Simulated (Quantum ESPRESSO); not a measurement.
# Bands of SrI₂ along high-symmetry lines

A single layer of SrI₂ with a hexagonal cell, 3.6 Å from its lowest to its highest nuclei, a = 4.831 Å in the plane. The plot shows bands computed with PBE in Quantum ESPRESSO (a plane-wave cutoff of 1034 eV). Dots are the computed points. Zero is the top of the valence band.

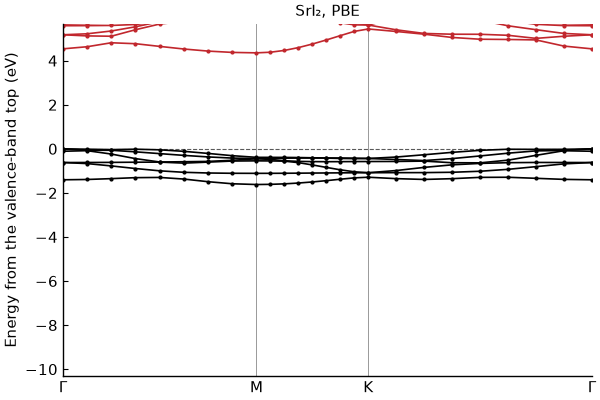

On the lines shown, the highest filled state is at Γ, the lowest empty one at M. The gap between them is 4.35 eV and indirect; the smallest vertical gap is 4.54 eV, at Γ. The uppermost set of filled bands, five in number, spans 1.1 eV on these lines. A gap of 0.2 eV parts them from the next set. PBE as a rule gives too small a gap, so the measured one is probably larger. Spin–orbit coupling is left out.

```
point  highest filled (eV)  lowest empty (eV)  difference (eV)
    Γ                 0.00               4.54             4.54
    M                −0.39               4.35             4.74
    K                −0.44               5.44             5.88
```

Wall times in the study that this comes from, which may hold more runs than are used here (Quantum ESPRESSO's pw.x, PBE, SrI2, 3 atoms, cutoff 76 Ry), all on 4 MPI ranks of Arm Neoverse V1, shared host:

| run | k-mesh | wall time |
| --- | --- | --- |
| SCF | 9×9×1 | 78 s |
| bands at fixed density | – | 45 s |

Each time is that of one step. Some steps read the files of earlier runs, which need not all be listed here.

[This study's Quantum ESPRESSO runs used version 7.5.]
